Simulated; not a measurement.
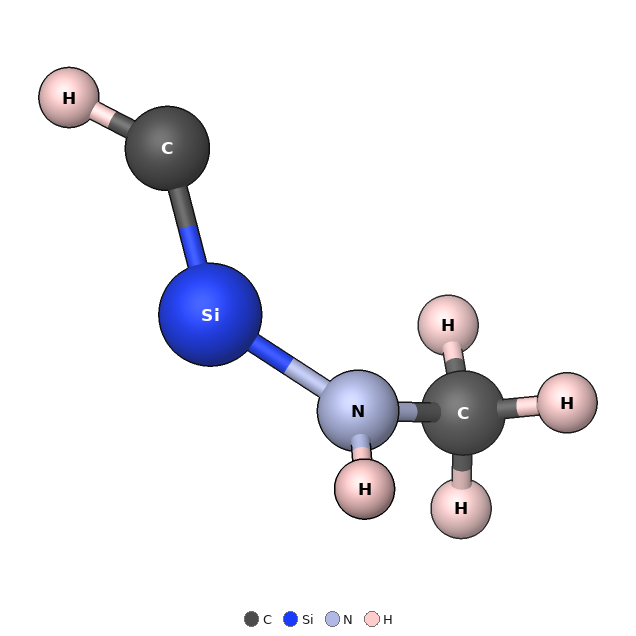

The computed structure is the end point of a PBE-D4/def2-SVP optimisation. No frequency run is at hand to confirm it as a minimum. Level of theory: RKS PBE-D4/def2-SVP.

What is the dispersion correction?

Answer. −16.4 kJ/mol.

What is the dipole moment?

Answer. 3.45 D.

Timing: the run behind this (9 atoms in its input) took 47 s (wall time) on 2 threads of Arm Neoverse V1. The host was shared with other jobs. The program was a development build.
